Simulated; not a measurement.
# MoSeS and MoTeS: how the bands change down the column

MoSeS and MoTeS in single layers of one structure, both from an LDA calculation by the program. They differ in one element alone, Se and Te, which stand in one column of the periodic table. Each panel has its zero at its own valence-band top.

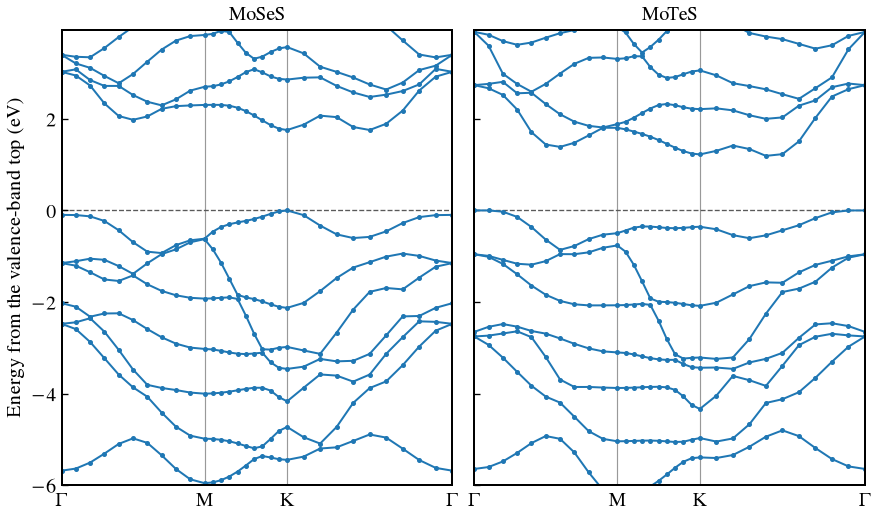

| compound | a (Å) | gap on the path (eV) | kind | valence top | conduction bottom |
| --- | --- | --- | --- | --- | --- |
| MoSeS | 3.18 | 1.76 | direct | K | K |
| MoTeS | 3.29 | 1.19 | indirect | Γ | between K and Γ (about 40 % of the way from K) |

From MoSeS to MoTeS the gap falls, from 1.76 to 1.19 eV. MoSeS is direct and MoTeS is indirect. Spin–orbit coupling is left out, which matters most for the heaviest of them.

Run times and hardware (SCF and bands, LDA, 3 atoms, cutoff 420 eV), on shared hosts:

| formula | k-mesh | hardware | wall time |
| --- | --- | --- | --- |
| MoSeS | 9×9×1 | 1 × NVIDIA H100 80GB HBM3 (shared by up to 6 runs) with 2 threads of AMD EPYC 7R13 (Zen 3) | 15 s |
| TeMoS | 6×6×1 | 8 threads of AMD EPYC 7R43 (Zen 3) | 2.2 s |
